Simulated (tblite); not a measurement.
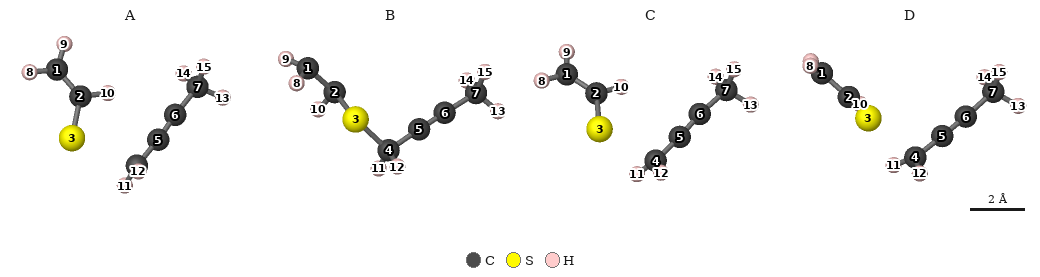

4 geometries from one relaxation of C$_{6}$H$_{8}$S (charge −1, multiplicity 2), in shuffled order. A ball-and-stick model, seen at a tilt.

The calculation used GFN2-xTB geometry optimisation, gas phase in tblite. 

Put them in the order of the run, from the start to the converged end.

Answer. B, D, C, A. They are steps 0, 66, 135, 190, at +58.1 kcal/mol, +1.16 kcal/mol, +0.52 kcal/mol relative to the last. The largest move after the best rigid fit is that of H10, 2.09 Å. By element the largest moves are H 2.09 Å, S 1.13 Å, C 0.73 Å. Some distances before and after: S3–C4 1.797 → 2.657 Å, S3–C5 2.647 → 3.353 Å, C1–C2 1.530 → 1.334 Å, C4–C5 1.465 → 1.364 Å. Bonds break, among them: S3–C4 (1.80 → 2.66 Å). Among the angles between lasting bonds that change: C1–C2–S3 105.6° → 126.1°, C1–C2–H10 105.3° → 120.4°, C2–C1–H8 109.5° → 121.8°. After 190 geometry steps the energy has fallen by 58.1 kcal/mol. The run took 0.92 s on 1 thread of Arm Neoverse V2, on a shared host.
